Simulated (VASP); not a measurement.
# States at the surface and inside: Cu(100)

A slab of 7 layers with Cu(100) faces, relaxed. Calculated in VASP with the PBE functional (a plane-wave cutoff of 330 eV and 12 × 12 × 1 k-points). The map gives each layer's density of states an atom. Energies come in steps of 0.2 eV.

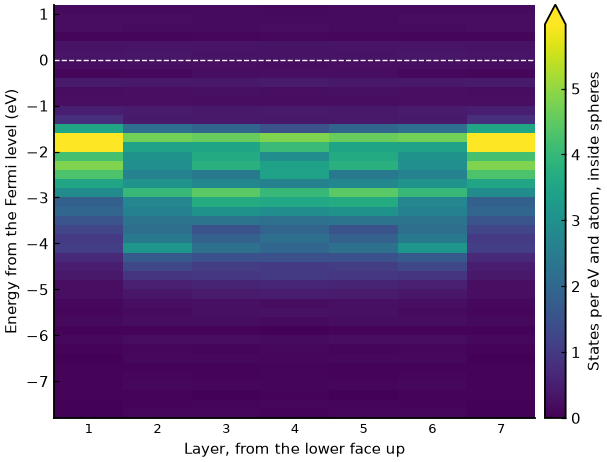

The filled d states are spread less widely at the surface: their standard deviation is 0.7 eV there and 0.9 eV in the middle. That is what one expects of atoms with fewer neighbours to share electrons with. The centre of the filled d band lies 0.5 eV higher in the outermost layers.

Run time: 30 s on 4 MPI ranks of AMD EPYC 7R43 (Zen 3), shared host (VASP, SCF, PBE, Cu, 7 atoms, k-mesh 12×12×1, cutoff 330 eV).
